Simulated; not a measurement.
**SnTe (puckered monolayer (GeS type)): the PBE gap against the k mesh of the density**

How far can the k mesh of the density be lowered for the gap of SnTe (puckered monolayer (GeS type))?

Main program and level: unnamed code; DFT, PBE, plane waves, PAW.

## 1. Set-up

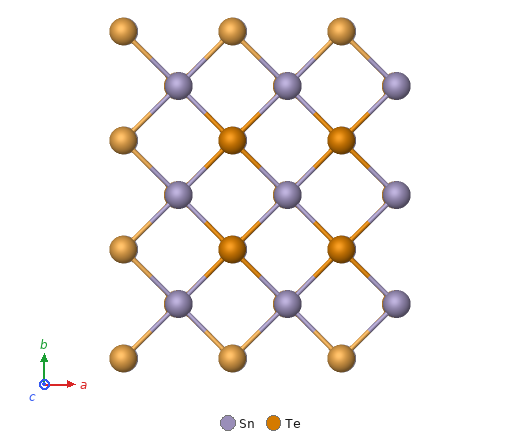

Start, viewed from above; tin purple, tellurium orange. 2×2×1 cells are drawn. Some periodic images of atoms are drawn too.

The cell holds 4 atoms: 2 Sn and 2 Te. Its edges and angles: a = 4.560 Å, b = 4.560 Å, c = 29.417 Å, α = 90.0°, β = 90.0°, γ = 90.0°. Vacuum lies along c.

The structure was relaxed with PBE. At the settings of the band run the largest force is still 0.06 eV/Å. The runs that relaxed it are not among those shown. Spin-orbit coupling is left out unless a step names it. The default PAW set here is soft_2. Its files were made with PBE. The Coulomb interaction is cut off across the vacuum.

## 2. k mesh of the density: 2×2×1

input.yaml reads:

```yaml
crystal:
  lattice:
    - [4.5598147535, 0.0, 0.0]
    - [0.0, 4.5599599449, 0.0]
    - [0.0, 0.0, 29.4168237988]
  atoms:
    - { symbol: Sn, position: [0.0552566641, 0.0, 0.3682817467] }
    - { symbol: Te, position: [0.5447433359, 0.5, 0.3766520058] }
    - { symbol: Sn, position: [0.5552566641, 0.5, 0.2776071545] }
    - { symbol: Te, position: [0.0447433359, 0.0, 0.2692368954] }
  periodic: [true, true, false]
kpoints:
  mp_grid: { grid: [2, 2, 1] }
  band_path:
    path:
      - [0.0, 0.0, 0.0]
      - [0.5, 0.0, 0.0]
      - [0.5, 0.5, 0.0]
      - [0.0, 0.5, 0.0]
      - [0.4, 0.0, 0.0]
    npoints: 1
hamiltonian:
  xc: pbe
scf:
  occupations: { method: fixed }
  n_extra_bands: 5
output:
  eigenvalues: true
  forces: true
  stress: true
```

Started as:

```sh
$ dft run input.yaml --threads 3 --pin off --max-ram 92160MiB --backend cuda --events-out ev --progress --plain --runs-dir out --devices 1 --max-vram 13GiB  # rebuilt from the run's record
```

Numbers of over 12 decimals in the logs are rounded to 6 here.

Log:

```text
scf.n_extra_bands = 5 over 30 filled bands (N_el = 60.0): the run solves 35 bands
GPUs: using 1 of 1 available (devices: 1).
Engine: dft, x86_64-unknown-linux-gnu
Pseudopotentials: kind: paw
Pseudopotential: Sn, paw, valence charge 14, recommended cutoff 420 eV (normal), Sn.paw
Pseudopotential: Te, paw, valence charge 16, recommended cutoff 420 eV (normal), Te.paw
Functional definition: PBE
  parameter kappa = 0.804
  parameter beta = 0.066725
  exchange = pbe_x(kappa = kappa, mu = beta*pi^2/3)
  correlation = pbe_c(beta = beta)
concurrent solve slots: 2 of 3 are kept, ahead of what memory takes: no pass of the eigensolver takes more rounds on 2
device memory: the entry about to start is reckoned to put 4.2 GiB on a device that reports 51.4 GiB free (of which the cap on the GPU budget leaves the run 13.0 GiB)
GPU FFT provider: cuFFT
GPU libraries: cuBLAS 13.8.2, cuFFT 12.4.0, cuSOLVER 12.3.4
Crystal: 4 atoms, lattice volume = 611.651 Å³
Basis set: ecut = 420 eV, 11947 PW (Γ), exchange–correlation on 64×64×400 points (8 copies of the dense FFT grid, shifted against one another)
Bands: 35, of which v1, the nominal top of the filled ones, is band 30 counted from 1 (29 counted from 0)
Symmetry: 4 space group operations
Space group: Pmn21 (ITA 31), of the structure as read, at distance tolerance 8.5e-5 Å
k-points: 4
Non-local potential: Sn, projectors of the file, l = 0: 2, l = 1: 2, l = 2: 2, l = 3: 2
Non-local potential: Te, projectors of the file, l = 0: 2, l = 1: 2, l = 2: 2, l = 3: 2
PAW form: soft (Blöchl's): semilocal exchange-correlation on the pseudo side does not see the compensation charge
PAW one-centre angular grid: Sn, 590 points (default); XC on 64 Gauss nodes
PAW one-centre angular grid: Te, 590 points (default); XC on 64 Gauss nodes
Initial density: superposition of atomic densities (neutral atoms: chi_scale 0, normalization atom), corrected by the library's trained network
Initial wavefunctions: pseudopotential atomic-orbital guess
GPU buffer pool allocated for 204800 grid points (all kernels)
GPU transforms: local potential and band sums: pruned to the plane-wave sphere, on 32×32×200
Functional: x = pbe(κ = 0.804, μ = 0.219515), c = pbe(β = 0.066725)
SCF iter   1: F=—  HF=-26008.253471 eV  |F-HF|=—  |Δ(HF+E_count)|=         —  Δρ=2.19e-3  dr2=2.07e-1  ethr=1.77e-3  ⟨swp⟩=8.5  Hψ=631  notcnv=0  defer=8
preconditioner: auto → Resta (q_TF=auto, 1.853 Å⁻¹)  ε∞=1.9  [insulator: Δε(μ)=1.509 eV  Ē_g=7.202 eV  n_scr=60 (ndim 8)  ℏωp=6.7 eV  f_vac=0.747  ε∞_Penn≈1.9  vacuum switching on, ρ_ref=3.8e-3 e/Å³]
SCF iter   2: F=—  HF=-26008.200201 eV  |F-HF|=—  |Δ(HF+E_count)|=   5.33e-2  Δρ=1.23e-3  dr2=1.35e-2  ethr=3.46e-4  ⟨swp⟩=4.8  Hψ=335  notcnv=0  defer=10
SCF iter   3: F=—  HF=-26008.198863 eV  |F-HF|=—  |Δ(HF+E_count)|=   1.34e-3  Δρ=5.08e-4  dr2=3.17e-3  ethr=2.25e-5  ⟨swp⟩=4.0  Hψ=256  notcnv=0  defer=12
SCF iter   4: F=—  HF=-26008.199160 eV  |F-HF|=—  |Δ(HF+E_count)|=   2.97e-4  Δρ=2.60e-4  dr2=9.08e-4  ethr=5.29e-6  ⟨swp⟩=3.5  Hψ=253  notcnv=0  defer=12
SCF iter   5: F=—  HF=-26008.199108 eV  |F-HF|=—  |Δ(HF+E_count)|=   5.19e-5  Δρ=8.34e-5  dr2=4.63e-5  ethr=1.51e-6  ⟨swp⟩=2.8  Hψ=223  notcnv=0  defer=12
SCF iter   6: F=—  HF=-26008.199569 eV  |F-HF|=—  |Δ(HF+E_count)|=   4.60e-4  Δρ=4.09e-5  dr2=9.88e-6  ethr=7.71e-8  ⟨swp⟩=3.0  Hψ=282  notcnv=0  defer=11
SCF iter   7: F=—  HF=-26008.199565 eV  |F-HF|=—  |Δ(HF+E_count)|=   3.39e-6  Δρ=1.02e-5  dr2=3.80e-7  ethr=1.65e-8  ⟨swp⟩=2.8  Hψ=288  notcnv=0  defer=11
SCF iter   8: F=-26008.199565 eV  HF=-26008.199565 eV  |F-HF|=1.32e-9  |Δ(HF+E_count)|=   1.38e-7  Δρ=2.62e-6  dr2=3.47e-8  ethr=1.67e-10  ⟨swp⟩=24.0  Hψ=977  notcnv=0
SCF 1 converged in 8 iterations: F = -26008.199565 eV  dr2 = 3.47e-8
[...]
device memory: the entry about to start is reckoned to put 3.9 GiB on a device that reports 51.4 GiB free (of which the cap on the GPU budget leaves the run 13.0 GiB)
NSCF: frozen V_eff on 5 k-points
SCF converged after 8 iterations
Free energy (F): -26008.199565 eV
Harris-Foulkes:  -26008.199565 eV  (|F-HF|=1.32e-9)
Internal energy: -26008.199565 eV  (E = F + TS)
E sigma→0 (E₀):  -26008.199565 eV
Fermi energy:    -4.446227 eV
--- Per-component energies (eV) ---
  E_band       = -1500.595290
  E_kinetic    = 730.757924
  E_local      = -91747.825855  (includes V_loc(G=0)·N_el)
  E_nonlocal   = -685.941085
  E_hartree    = 46031.496854
  E_xc         = -1013.628931
  E_vxc        = -399.330262  (∫ρ·V_xc dr)
  E_paw        = -17591.604097  (= ΣΔE_a)
  E_vpaw       = -1461.243617  (= ΣTr[D̂ρ^β])
  E_aug_tail   = -0.000381  (compensation charges beyond the density's cutoff)
  E_ewald      = 38268.546005
  E_smearing   = -0.000000  (= −TS)
  E_closure    = -0.000000  (closes the sum)
  Σ components = -26008.199565   (vs F -26008.199565, Δ=0.00e0)
--- Forces (eV/Å), atoms counted from 1 ---
  atom   1  Sn     0.13983345    -0.00000000    -0.84722025
  atom   2  Te    -0.13982664    -0.00000000    -0.80322521
  atom   3  Sn     0.13983345    -0.00000000     0.84722025
  atom   4  Te    -0.13982664    -0.00000000     0.80322521
  max |Σ_I F_I| component: 1.36e-5 eV/Å
--- 2D stress c σ (N/m, compression-positive) ---
        2.907581      -0.000000       0.000000
       -0.000000       2.904911       0.000000
        0.000000       0.000000       0.000000
  P = ½ c Tr σ = 2.9062 N/m
--- Band table (eV) ---
  k-point 0: bands = [... 26 lower, -6.9861, -5.8827, -5.8750, -5.0733, -2.6993, -1.0759 (-1.0759°), -0.5520, -0.4474, ... 1 higher]
  k-point 1: bands = [... 26 lower, -5.4653, -5.4653, -4.4462, -4.4462, -2.9805, -2.9805, -2.9433, -2.9433, ... 1 higher]
  k-point 2: bands = [... 26 lower, -5.4680, -5.4680, -4.4464, -4.4464, -2.9783, -2.9783, -2.9534, -2.9534, ... 1 higher]
  k-point 3: bands = [... 26 lower, -7.4021, -7.4021, -5.9522, -5.9522, -1.3234, -1.3234, -0.5955, -0.5955, ... 1 higher]
  ° read free of the cell's end (the report's vacuum.weakly_bound_levels)
```

The job ended after 4.5 s (1 × NVIDIA H100 80GB HBM3 (shared by 6 runs) with 3 threads of AMD EPYC 7R13 (Zen 3), shared host; peak memory 1.1 GiB; 5.7 s of CPU time).

Numbers from this step:

* gap: 0.7118 eV
* valence top at: k = (0.400, 0.000, 0.000)
* conduction bottom at: k = (0.400, 0.000, 0.000)
* least direct gap: 0.7118 eV

The gap is direct, at (0.400, 0.000, 0.000).

## 3. k mesh of the density: 4×4×1

Changes to input.yaml since step 2:

```diff
@@ -12,3 +12,3 @@
 kpoints:
-  mp_grid: { grid: [2, 2, 1] }
+  mp_grid: { grid: [4, 4, 1] }
   band_path:
```

Log:

```text
[...]
GPUs: using 1 of 1 available (devices: 1).
[...]
GPU FFT provider: cuFFT
GPU libraries: cuBLAS 13.8.2, cuFFT 12.4.0, cuSOLVER 12.3.4
Crystal: 4 atoms, lattice volume = 611.651 Å³
Basis set: ecut = 420 eV, 11947 PW (Γ), exchange–correlation on 64×64×400 points (8 copies of the dense FFT grid, shifted against one another)
[...]
k-point 1: bands = [... 26 lower, -6.4002, -5.6341, -5.3726, -4.8776, -2.8168, -2.2915, -2.2264, -1.3097, ... 1 higher]
  k-point 2: bands = [... 26 lower, -5.6033, -5.6033, -4.5607, -4.5607, -3.0591, -3.0591, -3.0302, -3.0302, ... 1 higher]
  k-point 8: bands = [... 26 lower, -7.5000, -7.5000, -6.0650, -6.0650, -1.4017, -1.4017, -0.7010, -0.7010, ... 1 higher]
  ° read free of the cell's end (the report's vacuum.weakly_bound_levels)
[key lines of the parts left out:]
SCF converged after 7 iterations
Free energy (F): -26009.264342 eV
Fermi energy:    -4.535413 eV
P = ½ c Tr σ = 0.0133 N/m
```

Run time: 8.8 s. Hardware: 1 × NVIDIA H100 80GB HBM3 (shared by 6 runs) with 3 threads; peak memory 1.1 GiB; 9.9 s of CPU time.

This step gave:

```yaml
gap: 0.7161 eV
valence_top_at: k = (0.400, 0.000, 0.000)
conduction_bottom_at: k = (0.400, 0.000, 0.000)
least_direct_gap: 0.7161 eV
```

The gap is 0.716 eV, +0.004 eV from the run before at this level.

## 4. k mesh of the density: 6×6×1 (the default)

input.yaml, the sections that differ from step 3:

```yaml
kpoints:
  mp_grid: { grid: [6, 6, 1] }
  band_path:
    path: [[0, 0, 0], [0.5, 0, 0], [0.5, 0.5, 0], [0, 0.5, 0], [0, 0, 0]]
    npoints: 10
scf:
  occupations: { method: fermi_dirac, width: 0.02 }
  n_extra_bands: 5
output:
  eigenvalues: true
  forces: true
  stress: true
  write_density: true
  write_potential: true
  elf: true
  volumetric_format: npy
# crystal, hamiltonian: as in step 3
```

Log:

```text
[...]
GPUs: using 1 of 1 available (devices: 1).
[...]
GPU FFT provider: cuFFT
GPU libraries: cuBLAS 13.8.2, cuFFT 12.4.0, cuSOLVER 12.3.4
Crystal: 4 atoms, lattice volume = 611.651 Å³
Basis set: ecut = 420 eV, 11947 PW (Γ), exchange–correlation on 64×64×400 points (8 copies of the dense FFT grid, shifted against one another)
[...]
k-point 1: bands = [... 26 lower, -6.7429, -5.8202, -5.3765, -5.2804, -2.8264, -1.5515 (-1.5515°), -1.5059 (-1.5058°), -0.8402, ... 1 higher]
  k-point 2: bands = [... 26 lower, -6.2049, -5.4559, -5.3851, -4.3888, -3.0248, -2.8515, -2.7232, -2.0150, ... 1 higher]
  k-point 15: bands = [... 26 lower, -7.5052, -7.5052, -6.0718, -6.0718, -1.4102, -1.4102, -0.7099, -0.7099, ... 1 higher]
  ° read free of the cell's end (the report's vacuum.weakly_bound_levels)
[key lines of the parts left out:]
SCF converged after 7 iterations
Free energy (F): -26009.238595 eV
Fermi energy:    -3.787024 eV
P = ½ c Tr σ = 0.0599 N/m
```

Wall time 11 s (1 × NVIDIA H100 80GB HBM3 (shared by 6 runs) with 3 threads); peak memory 1.2 GiB.

Numbers from this step:

```
gap                  : 0.7089 eV
valence top at       : k = (0.400, 0.000, 0.000)
conduction bottom at : k = (0.400, 0.000, 0.000)
least direct gap     : 0.7089 eV
```

The gap is 0.709 eV, −0.007 eV from the run before at this level.

## 5. k mesh of the density: 8×8×1

input.yaml, the sections that differ from step 4:

```yaml
kpoints:
  mp_grid: { grid: [8, 8, 1] }
  band_path:
    path:
      - [0.0, 0.0, 0.0]
      - [0.5, 0.0, 0.0]
      - [0.5, 0.5, 0.0]
      - [0.0, 0.5, 0.0]
      - [0.4, 0.0, 0.0]
    npoints: 1
scf:
  occupations: { method: fixed }
  n_extra_bands: 5
# crystal, hamiltonian, output: as in step 4
```

Log:

```text
[...]
GPUs: using 1 of 1 available (devices: 1).
[...]
GPU FFT provider: cuFFT
GPU libraries: cuBLAS 13.8.2, cuFFT 12.4.0, cuSOLVER 12.3.4
Crystal: 4 atoms, lattice volume = 611.651 Å³
Basis set: ecut = 420 eV, 11947 PW (Γ), exchange–correlation on 64×64×400 points (8 copies of the dense FFT grid, shifted against one another)
[...]
k-point 1: bands = [... 26 lower, -6.8941, -5.8906, -5.6025, -5.2439, -2.8038, -1.1940 (-1.1940°), -1.1447 (-1.1446°), -0.9208, ... 1 higher]
  k-point 2: bands = [... 26 lower, -6.4084, -5.6360, -5.3779, -4.8803, -2.8231, -2.3024, -2.2395, -1.3175, ... 1 higher]
  k-point 24: bands = [... 26 lower, -7.5037, -7.5037, -6.0704, -6.0704, -1.4086, -1.4086, -0.7081, -0.7081, ... 1 higher]
  ° read free of the cell's end (the report's vacuum.weakly_bound_levels)
[key lines of the parts left out:]
SCF converged after 7 iterations
Free energy (F): -26009.234859 eV
Fermi energy:    -4.183857 eV
P = ½ c Tr σ = 0.0819 N/m
```

The job ended after 11 s (1 × NVIDIA H100 80GB HBM3 (shared by 6 runs) with 3 threads; peak memory 1.3 GiB; 19 s of CPU time).

Numbers from this step:

- gap: 0.7096 eV
- valence top at: k = (0.400, 0.000, 0.000)
- conduction bottom at: k = (0.400, 0.000, 0.000)
- least direct gap: 0.7096 eV

The gap is 0.710 eV, +0.001 eV from the run before at this level.

## 6. The series

Differences are against the last row; a negative gap means that bands overlap, and a run with a band path holds that path's time. Times are wall times on 1 × NVIDIA H100 80GB HBM3 (shared by 6 runs) with 3 threads of AMD EPYC 7R13 (Zen 3), shared host, good to a factor of about two.

| k mesh of the density | gap (eV) | direct gap (eV) | gap error (eV) | energy error (meV/atom) | irreducible k | time |
| --- | --- | --- | --- | --- | --- | --- |
| 2×2×1 | 0.712 | 0.712 | +0.002 | +258.8 | 4 | 4.5 s |
| 4×4×1 | 0.716 | 0.716 | +0.007 | −7.4 | 9 | 8.8 s |
| 6×6×1 | 0.709 | 0.709 | −0.001 | −0.9 | 16 | 11 s |
| 8×8×1 | 0.710 | 0.710 | +0.000 | +0.0 | 25 | 11 s |

## 7. Outcome

```json
{
 "2×2×1": "0.712 eV",
 "4×4×1": "0.716 eV",
 "6×6×1": "0.709 eV",
 "8×8×1": "0.710 eV"
}
```

In words: The gap holds to 0.02 eV from 2×2×1 on, the cheapest setting tried. At 2×2×1 the gap is off by +0.002 eV and the energy by +259 meV/atom. The gap is read over the mesh and added points near the edges, so meshes differ mainly through the density and, for a hybrid, the exchange operator.

[Paths, hosts, dates, memory and timing lines, banners, echoed tables and standing remarks are left out of the program output.]

[Logs are printed without paths, hosts, clocks, repeated set-up lines and the standing remarks that a program may print on its own settings, such as how far it seeks lower states.]

[Runs of the session that timed out or met a known fault of the program may be left out.]

[Cells called generated may have been cut or substituted from an entry of the Crystallography Open Database or the Materials Project.]

[Hosts, paths, dates, database ids (printed as entryN), source tags and the programs' standing remarks are cut or masked in the printed files.]
